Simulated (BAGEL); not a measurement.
# GeN2H4 (SMILES [NH2][Ge][NH2]): a chain of runs

We compute the energy (HF/def2-SV(P)), then a single-point energy (NEVPT2(2,2)/def2-SV(P)), then a single-point energy (CASPT2(2,2)/def2-SV(P)) of GeN2H4. 

The results are computed with BAGEL 1.2.2.

2 further runs of the same task are left out: 2 set aside as unsound or not needed.

## (1) The system as given

GeN2H4: 7 atoms, total charge 0, spin state singlet. As SMILES, `[NH2][Ge][NH2]`. The N1–H4 distance was set to 2.314 Å, away from the relaxed value. At this shape a bond of the SMILES string is far longer than usual.

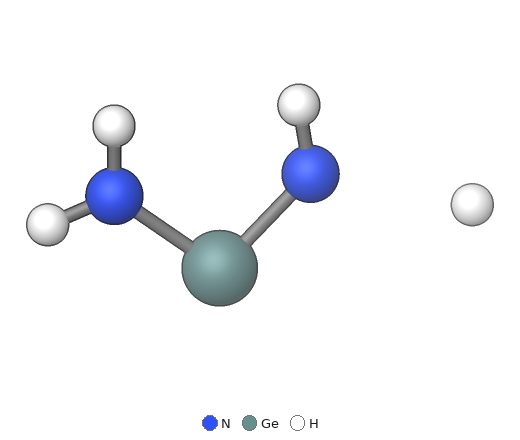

Viewed from a chosen angle; nitrogen blue, germanium teal, hydrogen white.

## (2) A single-point energy at HF/def2-SV(P) (density fitting with svp-jkfit) (run 1)

File job.json:

```json
{ "bagel": [

{
  "title": "molecule",
  "basis": "def2-sv_p_.json",
  "df_basis": "svp-jkfit",
  "geometry": [
    { "atom": "N", "xyz": [ -0.14062019,  0.70493776, -0.08245631 ] },
    { "atom": "Ge", "xyz": [  1.95697581, -1.80783106,  1.01623046 ] },
    { "atom": "N", "xyz": [  4.34634552,  0.21908918,  2.46659526 ] },
    { "atom": "H", "xyz": [ -3.83595506, -0.23432604, -2.22307381 ] },
    { "atom": "H", "xyz": [  0.10863469,  2.58067992,  0.13920856 ] },
    { "atom": "H", "xyz": [  4.34048737,  2.12298825,  2.53689307 ] },
    { "atom": "H", "xyz": [  5.87192142, -0.52867545,  3.31980661 ] }
  ]
},
{ "title": "hf" },
{ "title": "print", "file": "orbitals.molden", "orbitals": true }

]}
```

The basis set def2-SV(P) is read from a file made from the Basis Set Exchange's data (not shown).

On the command line:

```
$ BAGEL_NUM_THREADS=1 BAGEL job.json > job.out
```

What it wrote:

```text
* using 1 threads per process

  ===============================================================
  ===============================================================

  *** Geometry ***

  { "atom" : "N", "xyz" : [     -0.140620,      0.704938,     -0.082456 ] },
  { "atom" : "Ge", "xyz" : [      1.956976,     -1.807831,      1.016230 ] },
  { "atom" : "N", "xyz" : [      4.346346,      0.219089,      2.466595 ] },
  { "atom" : "H", "xyz" : [     -3.835955,     -0.234326,     -2.223074 ] },
  { "atom" : "H", "xyz" : [      0.108635,      2.580680,      0.139209 ] },
  { "atom" : "H", "xyz" : [      4.340487,      2.122988,      2.536893 ] },
  { "atom" : "H", "xyz" : [      5.871921,     -0.528675,      3.319807 ] },

  Number of auxiliary basis functions:      492

  Since a DF basis is specified, we compute 2- and 3-index integrals:
    o Being stored without compression. Storage requirement is 0.018 GB

  Number of basis functions:       68
  Number of electrons      :       50

    * METHOD: MOLECULE                             0.20

  *** RHF ***

  === Nuclear Repulsion ===
   181.9054033865

      * DIIS with orbital gradients will be used.

  === RHF iteration (def2-sv_p_.json) ===
      0      -2185.56679275          0.02893512           0.04
      1      -2185.49470871          0.03465006           0.05
      2      -2185.98382117          0.00413534           0.07
      3      -2185.99119579          0.00239998           0.04
      4      -2185.99429261          0.00056931           0.04
      5      -2185.99468912          0.00020177           0.04
      6      -2185.99475619          0.00007997           0.04
      7      -2185.99476470          0.00003879           0.04
      8      -2185.99476698          0.00001790           0.04
      9      -2185.99476740          0.00000973           0.04
     10      -2185.99476751          0.00000404           0.04
     11      -2185.99476753          0.00000196           0.04
     12      -2185.99476753          0.00000088           0.04
     13      -2185.99476753          0.00000054           0.04
     14      -2185.99476753          0.00000039           0.04
     15      -2185.99476753          0.00000033           0.04
     16      -2185.99476753          0.00000026           0.04
     17      -2185.99476753          0.00000019           0.04
     18      -2185.99476753          0.00000011           0.04
     19      -2185.99476753          0.00000005           0.04
     20      -2185.99476753          0.00000003           0.04
     21      -2185.99476753          0.00000002           0.04
     22      -2185.99476753          0.00000001           0.04
     23      -2185.99476753          0.00000001           0.04
    * SCF iteration converged.

    * Permanent dipole moment:
           (   -0.367700,    -0.593588,    -0.238762) a.u.

    * METHOD: HF                                   1.10

    * METHOD: PRINT                                0.01

  ===============================================================
```

Run time: 1.6 s. Hardware: 1 thread of Intel Xeon 6975P-C (Granite Rapids), shared host; peak memory 0.15 GiB.

## (3) A single-point energy at NEVPT2(2,2)/def2-SV(P) (density fitting with svp-jkfit) (run 2)

File job.json:

```json
{ "bagel" : [

{
  "title" : "molecule",
  "basis" : "def2-sv_p_.json",
  "df_basis" : "svp-jkfit",
  "geometry" : [
    { "atom" : "N", "xyz" : [    -0.14062019,     0.70493776,    -0.08245631 ] },
    { "atom" : "Ge", "xyz" : [     1.95697581,    -1.80783106,     1.01623046 ] },
    { "atom" : "N", "xyz" : [     4.34634552,     0.21908918,     2.46659526 ] },
    { "atom" : "H", "xyz" : [    -3.83595506,    -0.23432604,    -2.22307381 ] },
    { "atom" : "H", "xyz" : [     0.10863469,     2.58067992,     0.13920856 ] },
    { "atom" : "H", "xyz" : [     4.34048737,     2.12298825,     2.53689307 ] },
    { "atom" : "H", "xyz" : [     5.87192142,    -0.52867545,     3.31980661 ] }
  ]
},

{
  "title" : "hf"
},

{
  "title" : "casscf",
  "nstate" : 1,
  "nact" : 2,
  "nclosed" : 24,
  "active" : [24, 26],
  "maxiter" : 200,
  "natocc" : true
},

{
  "title" : "nevpt2",
  "nstate" : 1,
  "nact" : 2,
  "nclosed" : 24,
  "active" : [24, 26],
  "maxiter" : 200,
  "natocc" : true,
  "ncore" : 11
},

{
  "title" : "print",
  "file" : "orbitals.molden",
  "orbitals" : true
}

]}
```

The basis set def2-SV(P) is read from a file made from the Basis Set Exchange's data (not shown).

On the command line:

```
$ BAGEL_NUM_THREADS=1 BAGEL job.json > job.out
```

What it wrote:

```text
* using 1 threads per process

  ===============================================================
  ===============================================================

  *** Geometry ***

  { "atom" : "N", "xyz" : [     -0.140620,      0.704938,     -0.082456 ] },
  { "atom" : "Ge", "xyz" : [      1.956976,     -1.807831,      1.016230 ] },
  { "atom" : "N", "xyz" : [      4.346346,      0.219089,      2.466595 ] },
  { "atom" : "H", "xyz" : [     -3.835955,     -0.234326,     -2.223074 ] },
  { "atom" : "H", "xyz" : [      0.108635,      2.580680,      0.139209 ] },
  { "atom" : "H", "xyz" : [      4.340487,      2.122988,      2.536893 ] },
  { "atom" : "H", "xyz" : [      5.871921,     -0.528675,      3.319807 ] },

  Number of auxiliary basis functions:      492

[... 21 lines left out ...]
    * SCF iteration converged.
[... 1 line left out ...]
    * Permanent dipole moment:
[... 27 lines left out ...]
    * Second-order optimization converged. *
[... 1 line left out ...]
     guess   0:   closed 1.                   open ..

  === FCI iteration ===

      0  0     -2185.98394153     1.02e-01      0.00
      1  0     -2186.09860599     1.49e-02      0.00
      2  0 *   -2186.10069603     5.57e-16      0.00

     * ci vector, state   0, <S^2> = 0.0000
       2.     0.8667736719
       .2    -0.4987017162

    * METHOD: CASSCF                               1.85

    * freezing 11 orbitals

  === DF-NEVPT2 calculation ===

    * 3-index integral transformation done
    * assembly done

      NEVPT2 correlation energy:   -0.5011117193      0.07

          (+0)     -0.4453341245
          (+0)'    -0.0114493460
          (+1)     -0.0099118191
          (+1)'    -0.0000000000
          (+2)     -0.0002205894
          (-1)     -0.0338074679
          (-1)'     0.0000000000
          (-2)     -0.0003883724

      NEVPT2 total energy:       -2186.6018077476

    * METHOD: NEVPT2                               0.14

    * METHOD: PRINT                                0.00

  ===============================================================
```

Wall time 3.6 s (1 thread of Intel Xeon 6975P-C (Granite Rapids), shared host); peak memory 0.15 GiB.

## (4) The energy at CASPT2(2,2)/def2-SV(P) (density fitting with svp-jkfit) (run 3)

File job.json:

```json
{ "bagel": [

{
  "title": "molecule",
  "basis": "def2-sv_p_.json",
  "df_basis": "svp-jkfit",
  "geometry": [
    { "atom": "N", "xyz": [ -0.14062019,  0.70493776, -0.08245631 ] },
    { "atom": "Ge", "xyz": [  1.95697581, -1.80783106,  1.01623046 ] },
    { "atom": "N", "xyz": [  4.34634552,  0.21908918,  2.46659526 ] },
    { "atom": "H", "xyz": [ -3.83595506, -0.23432604, -2.22307381 ] },
    { "atom": "H", "xyz": [  0.10863469,  2.58067992,  0.13920856 ] },
    { "atom": "H", "xyz": [  4.34048737,  2.12298825,  2.53689307 ] },
    { "atom": "H", "xyz": [  5.87192142, -0.52867545,  3.31980661 ] }
  ]
},
{
  "title": "hf"
},
{
  "title": "casscf",
  "nstate": 1,
  "nact": 2,
  "nclosed": 24,
  "active": [24, 26],
  "maxiter": 200,
  "natocc": "true"
},
{
  "title": "print",
  "file": "orbitals.molden",
  "orbitals": "true"
},
{
  "title": "smith",
  "method": "caspt2",
  "ms": "true",
  "xms": "true",
  "sssr": "true",
  "shift": 0.2,
  "shift_imag": "true",
  "ncore": 11
}

]}
```

The basis set def2-SV(P) is read from a file made from the Basis Set Exchange's data (not shown).

On the command line:

```
$ BAGEL_NUM_THREADS=1 BAGEL job.json > job.out
```

What it wrote:

```text
* using 1 threads per process

  ===============================================================
  ===============================================================

  *** Geometry ***

  { "atom" : "N", "xyz" : [     -0.140620,      0.704938,     -0.082456 ] },
  { "atom" : "Ge", "xyz" : [      1.956976,     -1.807831,      1.016230 ] },
  { "atom" : "N", "xyz" : [      4.346346,      0.219089,      2.466595 ] },
  { "atom" : "H", "xyz" : [     -3.835955,     -0.234326,     -2.223074 ] },
  { "atom" : "H", "xyz" : [      0.108635,      2.580680,      0.139209 ] },
  { "atom" : "H", "xyz" : [      4.340487,      2.122988,      2.536893 ] },
  { "atom" : "H", "xyz" : [      5.871921,     -0.528675,      3.319807 ] },

  Number of auxiliary basis functions:      492

[... 21 lines left out ...]
    * SCF iteration converged.
[... 1 line left out ...]
    * Permanent dipole moment:
[... 27 lines left out ...]
    * Second-order optimization converged. *
[... 9 lines left out ...]
     * ci vector, state   0, <S^2> = 0.0000
[... 16 lines left out ...]
    * Zeroth order energy : state  0       -0.4856549308
[... 4 lines left out ...]
       #      aibj      arbs      arbi      airj      risj      airs      arst      rist         Etot      error   time
[... 2 lines left out ...]
       0  -0.44353  -0.00051  -0.03672  -0.01103  -0.00036  -0.01205   0.00000   0.00000   -0.5041967  0.0006848   0.05
       1  -0.44355  -0.00051  -0.03678  -0.01105  -0.00037  -0.01214  -0.00000  -0.00000   -0.5044041  0.0000691   0.04
       2  -0.44356  -0.00051  -0.03679  -0.01105  -0.00037  -0.01214  -0.00000  -0.00000   -0.5044067  0.0000087   0.04
       3  -0.44356  -0.00051  -0.03679  -0.01105  -0.00037  -0.01214   0.00000  -0.00000   -0.5044067  0.0000012   0.04
       4  -0.44356  -0.00051  -0.03679  -0.01105  -0.00037  -0.01214   0.00000  -0.00000   -0.5044067  0.0000002   0.05

      ------------------------------------------------------------------------------------------------------------------

    * CASPT2 energy : state  0    -2186.6078084440
        w/o shift correction      -2186.6051027646
        reference weight              0.8657943018

    * METHOD: SMITH                                0.35

  ===============================================================
```

Wall time 3.9 s (1 thread of Intel Xeon 6975P-C (Granite Rapids), shared host); peak memory 0.15 GiB.

## (5) Summary of results

| quantity | value |
| --- | --- |
| run 1, HF/def2-SV(P): total energy | -2185.99477 Eh |
| run 1, HF/def2-SV(P): dipole moment | 1.88 D |
| run 1, HF/def2-SV(P): HOMO energy | -9.36 eV |
| run 1, HF/def2-SV(P): LUMO energy | -0.84 eV |
| run 1, HF/def2-SV(P): HOMO–LUMO gap | 8.52 eV |
| run 2, NEVPT2(2,2)/def2-SV(P): total energy | -2186.60181 Eh |
| run 3, CASPT2(2,2)/def2-SV(P): total energy | -2186.60781 Eh |

What this shows: One bond (run 1, HF/def2-SV(P)) is far stretched, which a spin-restricted single reference describes badly; a broken-symmetry solution may lie lower.
